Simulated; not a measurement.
# CH5BO: molecular dynamics, part 2 of 2

Aim: follow the molecule's vibrations and see whether its bonds hold. The start is relaxed first. Runs: 40 steps of 4 fs at constant energy, with velocities drawn for 3000 K; 188 steps of 1 fs under a Langevin thermostat, set from 500 K to 1500 K by a schedule. SMILES of the start: CBO.

RKS PBE/def2-SVP.

## (8) Frames and traces

The trajectory, every 8 steps (energies from step 0):

```
time (fs)  T (K)  potential energy change (meV/atom)
      0.0    438                                 0.0
      8.0    310                                34.1
     16.0    377                                41.6
     24.0    321                                41.6
     32.0    258                                48.5
     40.0    272                                74.6
     48.0    452                                31.8
     56.0    491                                60.6
     64.0    326                                50.3
     72.0    721                                45.4
     80.0    469                                59.1
     88.0    974                                35.6
     96.0    832                               101.8
    104.0    476                               151.9
    112.0    663                               139.2
    120.0    989                                80.1
    128.0    911                                77.6
    136.0    890                               107.6
    144.0    854                               158.9
    152.0   1414                               115.9
    160.0    890                                83.7
    168.0    709                                76.0
    176.0   1072                                87.7
    184.0   1151                               125.5
    188.0   1280                               127.3
```

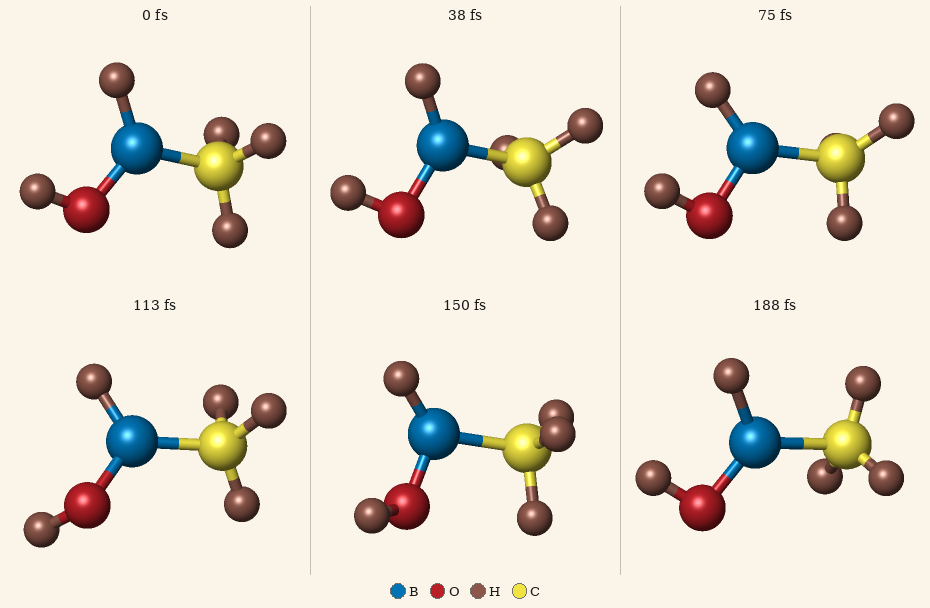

The system at six times, viewed from a chosen angle. Sticks join atoms within a bonding distance in each frame.

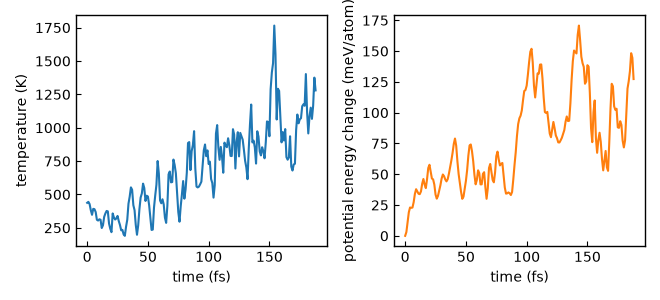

Traces against time; each panel has its own scale.

## (9) Positions and forces

Extended XYZ, with forces in eV/Å:

```xyz
8
time_fs=24.0 T=321 dE=0.3330
B    -0.002   -0.091   -0.081   -1.768   -1.006    2.014
O     0.075    0.059    1.295    1.959    0.799   -1.029
H    -0.714   -0.145    1.768   -1.420   -0.338    0.570
C     1.313   -0.021   -0.848   -0.221    0.385   -2.076
H     1.608   -1.083   -0.880    0.242   -0.392   -0.180
H     1.329    0.371   -1.928   -0.083   -0.406    1.204
H     2.024    0.484   -0.219    0.984    0.617    0.419
H    -1.127   -0.550   -0.338    0.307    0.342   -0.922
8
time_fs=47.0 T=549 dE=0.2403
B    -0.038   -0.215   -0.103   -0.798    0.094    0.483
O     0.094    0.011    1.230    0.000   -0.191    0.804
H    -0.660   -0.249    1.792   -0.043    0.199   -0.307
C     1.258   -0.098   -0.898    1.136   -1.891   -0.828
H     1.757   -1.175   -0.766   -0.848    1.609   -0.666
H     1.213    0.223   -1.963   -0.007   -0.441    0.140
H     1.963    0.527   -0.377    0.729    0.801    0.539
H    -1.134   -0.500   -0.545   -0.168   -0.179   -0.165
8
time_fs=70.0 T=593 dE=0.4669
B    -0.069   -0.282   -0.116   -0.280   -0.588   -0.375
O     0.107   -0.055    1.234   -0.380    0.231   -0.671
H    -0.754   -0.136    1.685    0.157   -0.195    0.137
C     1.240   -0.046   -1.039    1.044   -2.655    2.160
H     1.790   -1.154   -1.124   -1.244    2.383    0.047
H     1.232    0.394   -2.010   -0.551    0.282   -1.488
H     1.969    0.576   -0.460   -0.145   -0.258    0.036
H    -1.228   -0.803   -0.469    1.399    0.800    0.155
8
time_fs=94.0 T=596 dE=0.7634
B     0.114   -0.369   -0.085    0.211   -1.489    0.853
O     0.050   -0.027    1.223    0.952    0.757    0.892
H    -0.144   -0.568    2.009   -0.655    0.056   -0.742
C     1.350   -0.018   -0.979   -0.158   -0.171   -2.965
H     1.741   -0.989   -1.538   -0.599    1.443    1.093
H     0.885    0.530   -1.871    0.074   -0.510    0.280
H     2.196    0.680   -0.810   -0.012   -0.365    0.928
H    -0.755   -1.167   -0.474    0.187    0.280   -0.339
8
time_fs=118.0 T=789 dE=0.7314
B     0.070   -0.468    0.050   -0.532   -1.523   -0.566
O     0.109    0.008    1.317    0.814    1.185   -0.633
H     0.054   -0.588    2.051   -0.815   -0.844    0.823
C     1.200   -0.079   -0.991    0.832   -0.054   -0.399
H     1.269   -1.033   -1.592    0.455    0.373    0.330
H     1.228    0.696   -1.794   -0.796    0.087    0.250
H     2.182    0.165   -0.459   -0.786   -0.571   -0.219
H    -0.721   -1.498   -0.248    0.829    1.348    0.414
8
time_fs=141.0 T=935 dE=1.1846
B    -0.044   -0.654   -0.007   -0.137    2.224    1.639
O     0.247   -0.033    1.231   -1.289   -0.102    0.923
H    -0.477    0.197    1.893    0.743   -0.940   -1.108
C     1.135   -0.148   -0.902    0.624   -0.813    0.393
H     1.823   -0.686   -1.550   -0.122   -0.890   -0.596
H     0.724    0.683   -1.535    0.366    0.194    0.716
H     1.739    0.049    0.038    0.291    1.173   -1.355
H    -1.201   -0.930   -0.097   -0.477   -0.847   -0.613
8
time_fs=164.0 T=780 dE=0.4900
B    -0.065   -0.287   -0.051    3.731   -0.100    0.449
O     0.225   -0.168    1.275    1.582    0.326   -1.716
H    -0.486   -0.292    1.841   -2.776   -0.301    2.186
C     1.269   -0.263   -0.910   -0.215   -2.083    0.477
H     1.241   -1.151   -1.635    0.262    0.801    0.607
H     1.242    0.605   -1.504    0.034    1.787   -1.537
H     2.217   -0.225   -0.318   -0.364   -0.240   -0.150
H    -1.027   -0.501   -0.629   -2.252   -0.190   -0.317
8
time_fs=188.0 T=1280 dE=1.0183
B     0.027   -0.234   -0.075    0.444    0.592   -0.821
O     0.229   -0.339    1.322   -0.700   -0.411   -2.352
H    -0.636   -0.742    1.532   -0.085    0.255    0.918
C     1.346   -0.164   -1.155   -2.525   -2.517    4.568
H     0.866   -0.351   -2.079   -0.061   -0.951   -1.749
H     1.764    0.785   -1.161    1.406    2.440    0.110
H     1.976   -0.940   -0.575   -0.220    0.743   -1.577
H    -1.231   -0.251   -0.572    1.740   -0.151    0.903
```

Reading of run 2. The set-point goes from 500 to 1500 K in 188 fs, and the last tenth of the run averages 1116 K. Such a rate, of order 10^16 K/s, is far beyond any furnace or quench, and the atoms lag the set-point. No bond forms or breaks.

## (10) What came out

What follows sums up all 2 parts.

| quantity | value |
| --- | --- |
| relaxation of the start | 6 moves, 0.176 eV lower |
| run 1: length | 40 steps of 4 fs |
| run 1: temperature, first and last step | 3000 and 173181 K |
| run 1: temperature, second half | mean 173218 K, from 173181 to 173386 K |
| run 1: potential energy, second half | +5200 meV/atom from this run's first step |
| run 1: largest change of the total energy | 21805.00 meV/atom |
| run 1: bonds formed or broken | 9 |
| run 2: length | 188 steps of 1 fs |
| run 2: temperature, first and last step | 438 and 1280 K |
| run 2: temperature, second half | mean 936 K, from 476 to 1766 K |
| run 2: potential energy, second half | +107 meV/atom from this run's first step |
| run 2: bonds formed or broken | 0 |

Mean temperatures of the second halves: none that means anything (unstable run), 936 K. Bonds changed in run 1 (an artefact of the unstable or too long step). Averages from a run of 188 fs with 8 atoms are rough. The nuclei move classically, without zero-point motion, which matters most for hydrogen.

Wall time of the runs with 8 atoms in the input: PBE/def2-SVP relaxation, 6.7 s; PBE/def2-SVP dynamics (2 runs), 2.2 to 8.5 min each. They ran on 2 threads of Arm Neoverse V1. Launch command: `dft run input.yaml --threads 2 --pin off --max-ram 3072MiB --backend cpu --events-out ev --progress --plain --runs-dir out`. This isn't a like-for-like benchmark. The hosts were shared with other jobs. The program was a development build.
